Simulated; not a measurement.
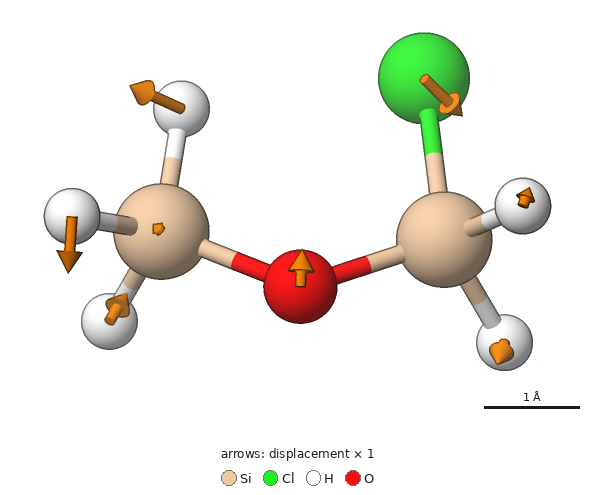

A relaxation of Si2H5OCl. The starting structure is drawn; orange arrows show the displacements, at their true length. The two geometries are superimposed by the best rigid fit.

Style: ball-and-stick. Shown from a free direction.

The run prepares the start of a later molecular dynamics calculation, from a guessed geometry.

These are results of RKS r2SCAN-D4/def2-SVP, not measurements. Set-up: no spin polarisation; force threshold 0.02 eV/Å; at most 40 steps.

### What happened in the run?

An H atom moves most after the best rigid fit: 0.78 Å. By element the largest moves are H 0.78 Å, Cl 0.69 Å, O 0.41 Å, Si 0.13 Å. Some distances before and after: Cl–Si 2.130 → 2.075 Å, O–Si 1.679 → 1.644 Å, H–Si 1.460 → 1.488 Å, O–Si 1.680 → 1.670 Å. Among the angles between lasting bonds that change: Si–O–Si 125.0° → 143.3°, H–Si–H 109.5° → 111.9°, O–Si–H 109.5° → 107.4°. Among other motions, groups turn about O–Si by about 45°. The energy falls by 25.9 kJ/mol in 20 accepted moves (23 points after the start). The largest force component goes from 0.92 to 0.016 eV/Å. The line search rejected the trial steps at points 7, 9, 18 of the run, counted from 0. The forces were under the threshold at step 6 (counted from 0), but the run went on from there.

Time and hardware: the r2SCAN-D4/def2-SVP relaxation behind this (9 atoms in its input) took 77 s of wall time on 2 threads of Arm Neoverse V1, with a peak memory of 0.15 GiB. Command: `dft run input.yaml --threads 2 --pin off --max-ram 3072MiB --backend cpu --events-out ev --progress --plain --runs-dir out`. The host was shared, so the time is rough. The program was a development build.
